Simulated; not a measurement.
Geometry relaxation, with input and output: CN

CN, multiplicity 2, computed with PBE0/def2-SVP, UKS.

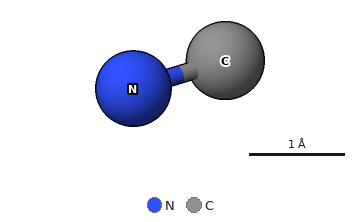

The structure as given in the input (ball-and-stick view, seen at a tilt).

**Input**
```yaml
crystal:
  periodic: [false, false, false]
  atoms:
    - {symbol: "N", position_ang: [1.214000, -1.657200, 1.266000]}
    - {symbol: C, position_ang: [0.641000, -0.864700, 0.656300]}
basis:
  gaussian: {orbitals: def2-SVP}
magnetization: {spin_polarized: true, initial_magnetization: 1}
hamiltonian: {xc: pbe0}
relax: {}
```

Hardware: 1 thread of Arm Neoverse V1, 24 GiB of memory available, shared host.

Launched with:
```bash
dft run job.yaml --threads 1 --pin off --max-ram 3480MiB --events-out events.jsonl --progress --plain --runs-dir runs
```

**What the program printed**
```
The last accepted step is kept in runs//last_step.txt (removed where the run ends without a failure and the disk answers)
Functional definition: PBE0
  name "PBE0"
  parameter a = 0.25
  parameter kappa = 0.804
  parameter beta = 0.06672455060314922
  exchange = (1 - a)*pbe_x(kappa = kappa, mu = beta*pi^2/3) + a*exact_x
  correlation = pbe_c(beta = beta)
323 factors; integrals over basis functions are off by at most 2.0e-4 eV
mean field evaluation 1: about -2515.0358 eV, gradient 2.5e1 eV
mean field evaluation 2: about -2497.6146 eV, gradient 6.6e1 eV
mean field evaluation 4: about -2517.7206 eV, gradient 1.2e0 eV
mean field evaluation 8: about -2517.7401 eV, gradient 9.4e-2 eV
mean field evaluation 16: about -2516.6953 eV, gradient 8.2e0 eV
mean field -2517.74040892 eV, -92.5252534421 hartree, gradient 1.4e-5 eV, S^2 0.764100; 1 other end points of the search recorded, 0 dependent functions left out
the calculation of the forces begins
reference -2517.74042061 eV, -92.5252538716 hartree; 7, 6 occupied and 21, 22 virtual orbitals, 323 factors
relax step   1: F+E_penalty+E_count = -2517.74040892 eV  Δ(F+E_penalty+E_count) = +0.000e0 eV  max|allowed force component| = 1.235e0 eV/Å  Δτ_max = 0.0000 Å  (41 SCF iters, accepted)
these checks for a lower state are left out or cut short: starts, cluster_reference, orbital_swaps, neighbouring_geometries, increment
323 factors; integrals over basis functions are off by at most 2.3e-4 eV
mean field -2517.75333505 eV, -92.5257284685 hartree, gradient 1.9e-5 eV, S^2 0.764646; 0 other end points of the search recorded, 0 dependent functions left out
the calculation of the forces begins
reference -2517.75334667 eV, -92.5257288956 hartree; 7, 6 occupied and 21, 22 virtual orbitals, 323 factors
relax step   2: F+E_penalty+E_count = -2517.75333505 eV  Δ(F+E_penalty+E_count) = -1.293e-2 eV  max|allowed force component| = 6.212e-2 eV/Å  Δτ_max = 0.0077 Å  (31 SCF iters, accepted)
these checks for a lower state are left out or cut short: starts, cluster_reference, orbital_swaps, neighbouring_geometries, increment
323 factors; integrals over basis functions are off by at most 2.3e-4 eV
mean field -2517.75337010 eV, -92.5257297567 hartree, gradient 2.0e-5 eV, S^2 0.764618; 0 other end points of the search recorded, 0 dependent functions left out
the calculation of the forces begins
reference -2517.75338173 eV, -92.5257301839 hartree; 7, 6 occupied and 21, 22 virtual orbitals, 323 factors
relax step   3: F+E_penalty+E_count = -2517.75337010 eV  Δ(F+E_penalty+E_count) = -3.505e-5 eV  max|allowed force component| = 1.882e-3 eV/Å  Δτ_max = 0.0004 Å  (25 SCF iters, accepted)
323 factors; integrals over basis functions are off by at most 2.3e-4 eV
mean field evaluation 32: about -2517.7541 eV, gradient 6.4e-3 eV
```

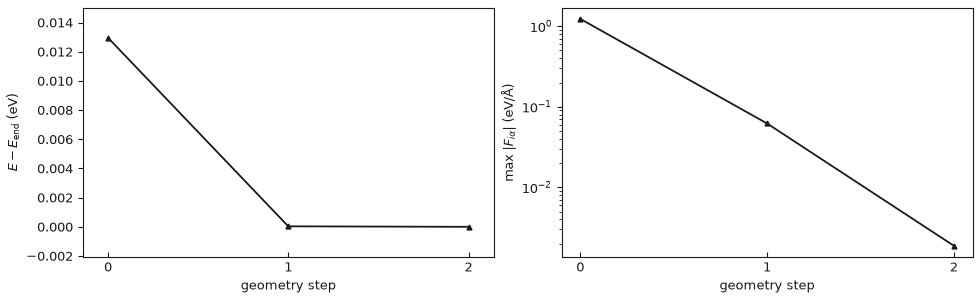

Progress of the relaxation, step by step (the first geometry is step 0 here and step 1 in the log). The energy falls by 0.013 eV in 2 geometry steps. Largest force component: 1.2 eV/Å at the start, 0.0019 eV/Å at the end. The largest moves after the best rigid fit, 0.007 Å, are those of N1 and C2. Largest moves by element: C 0.007 Å, N 0.007 Å. Among the contacts that change: N1–C2 1.152 → 1.167 Å. (Atoms are counted from 1 in the order of the input.)

```
mean field -2517.75337010 eV, -92.5257297567 hartree, gradient 2.0e-5 eV, S^2 0.764618; 2 other end points of the search recorded, 0 dependent functions left out
the calculation of the forces begins
reference -2517.75338173 eV, -92.5257301839 hartree; 7, 6 occupied and 21, 22 virtual orbitals, 323 factors
Total energy: -2517.75338173 eV, -92.5257301839 hartree
Atom 0 at     1.217651    -1.662250     1.269885 Å, force    -0.001360     0.001882    -0.001448 eV/Å
Atom 1 at     0.637349    -0.859650     0.652415 Å, force     0.001360    -0.001882     0.001448 eV/Å
Dipole moment:    -0.150225     0.207772    -0.159847 e Å
```

**Trajectory as extended XYZ (Å, eV, eV/Å), 3 frames, from step=1 to step=3**
```
2
Properties=species:S:1:pos:R:3:forces:R:3 step=1 energy=-2517.74041
N     1.2140   -1.6572    1.2660    0.8933  -1.2355   0.9505
C     0.6410   -0.8647    0.6563   -0.8933   1.2355  -0.9505
2
Properties=species:S:1:pos:R:3:forces:R:3 step=2 energy=-2517.75333
N     1.2178   -1.6625    1.2701   -0.0449   0.0621  -0.0478
C     0.6372   -0.8594    0.6522    0.0449  -0.0621   0.0478
2
Properties=species:S:1:pos:R:3:forces:R:3 step=3 energy=-2517.75337
N     1.2177   -1.6623    1.2699   -0.0014   0.0019  -0.0014
C     0.6373   -0.8597    0.6524    0.0014  -0.0019   0.0014
```

**Results in brief**

```tsv
quantity	value
outcome	converged
total energy	−92.525730 hartree
basis functions	28
largest force	0.003 eV/Å
⟨S²⟩	0.765
SCF solution under orbital rotations	stable
dipole moment	1.45 D
wall time	2 s
peak memory	0.084 GiB
```
